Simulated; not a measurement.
## Electronic structure of CH7InMgSi in real space

```xyz
11

C    -0.1398    1.5112    0.1788
In    2.3493   -1.3880    1.0601
Mg   -0.5702   -2.3796    1.7164
Si   -0.1610   -0.3670   -0.1774
H    -0.7054    1.7363    1.1053
H     0.8967    1.8802    0.3154
H    -0.6026    2.0758   -0.6550
H     0.5144   -0.6033   -1.5182
H    -1.6130   -0.7300   -0.4852
H    -2.0672   -2.9119    2.3683
H     1.2304   -2.8625    1.9999
```

Geometry: PBE-D3(BJ)/def2-SVP; core potentials replace the inner electrons of In.

All numbers below come from isolated molecule in a Gaussian basis; Kohn-Sham density functional theory, functional PBE0.

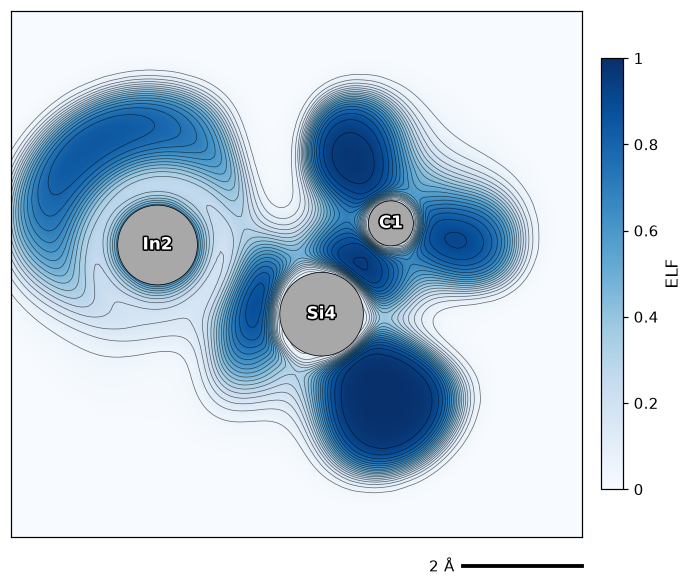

Figure 1. ELF on the plane of atoms C1, Si4 and In2. Grey discs cover the atomic cores.

**Interpret the plot.**

The plane passes through C, In and Si nuclei.
C–Si (1.91 Å): the ELF peaks at about 0.95 between the atoms; a covalent bond.
In–Si (2.98 Å): the ELF peaks at about 0.85 in the valence shell of Si, 1.1 Å from its nucleus, and drops to about 0.20 between the two atoms.

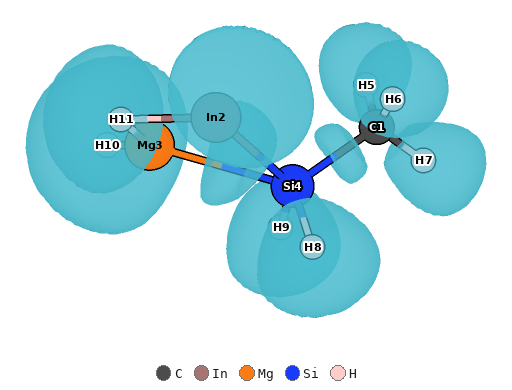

Figure 2. Isosurface of the ELF at 0.8 (cyan), seen from one side. Only the valence region is drawn (cores and ρ < 0.01 e/Å³ removed).

**Identify the bonds, lone pairs and shells in this picture.**

At this value the surface marks out one region between bonded C–Si atoms (shared pairs), seven regions around hydrogen nuclei, one lobe on In, pointing away from the bonds (lone pairs) and one region wrapped around Si (its valence shell). Along the contacts the grid gives the following. Mg–Si (2.79 Å): the ELF peaks at about 0.95 in the valence shell of Si, 1.3 Å from its nucleus, and is about 0.95 at the midpoint.

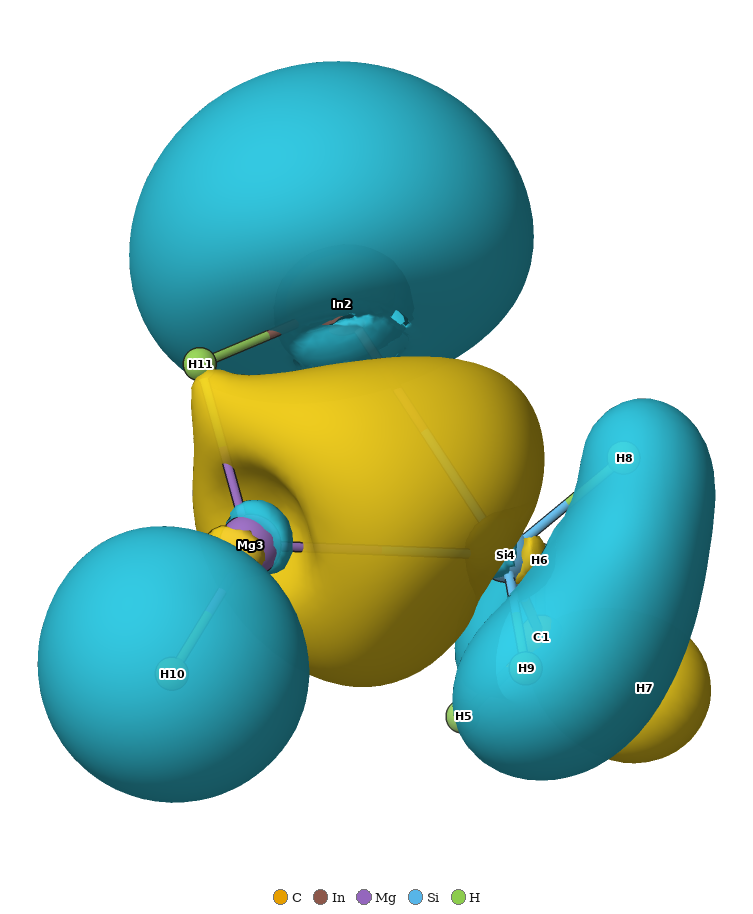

Figure 3. One frontier orbital at ±0.05 Å⁻³ᐟ² (yellow and cyan are the two phases), seen at an oblique angle.

**Which orbital is it: HOMO or LUMO?**

The HOMO, at −6.18 eV. It lies mainly on In2 (about 35 %), Si4 (about 30 %), Mg3 (about 15 %) and H10 (about 10 %).

Run time: the run behind this (11 atoms in its input) took 12 s of wall time on 2 threads of Arm Neoverse V1. Launch command: `dft run input.yaml --threads 2 --pin off --max-ram 4350MiB --events-out events.jsonl --progress --plain --runs-dir runs`. The host was shared, and the program was a development build.
